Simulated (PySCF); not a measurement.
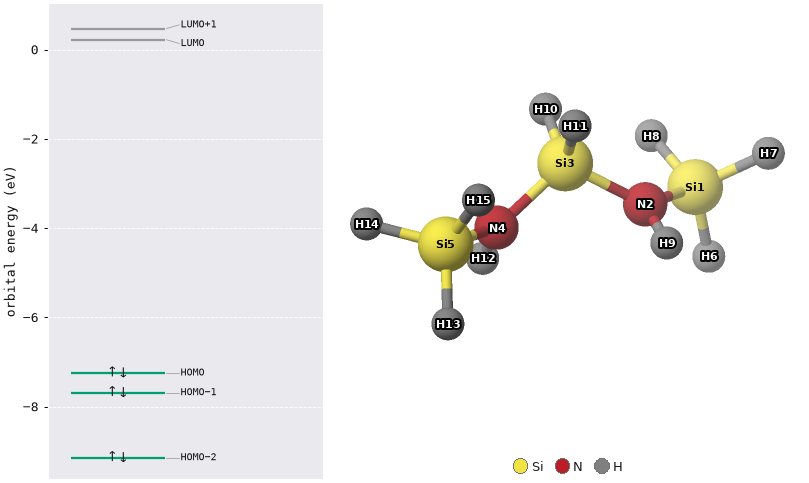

Si₃N₂H₁₀, SMILES [SiH3]N[SiH2]N[SiH3]. Kohn-Sham orbital energies near the frontier, PBE0/def2-SVPD (IEF-PCM acetone), PySCF, at a PBE0-D3(BJ)/def2-SVP geometry (no frequency check); empty levels in grey, levels within 0.03 eV side by side.

Where do the frontier orbitals lie?

Answer. HOMO at −7.25 eV, LUMO at 0.22 eV, 7.47 eV apart.

List the levels with the atoms that carry most of them (a dash for levels above zero or within 0.03 eV of another, where shares mean little).

Answer.
```
orbital  energy (eV)                Löwdin shares
 LUMO+1         0.47                            –
   LUMO         0.22                            –
   HOMO        −7.25     N4/N2 29 % each, Si3 7 %
 HOMO−1        −7.69     N2/N4 27 % each, Si3 9 %
 HOMO−2        −9.14  Si3 19 %, H11/H10 12 % each
```

Caveats: one conformer of a flexible molecule; empty levels above zero depend strongly on the basis.

The TDDFT PBE0/def2-SVPD run behind this (15 atoms in its input) took 39 s of wall time on one thread of Arm Neoverse N1, with a peak memory of 0.88 GiB. The host was shared with other jobs.
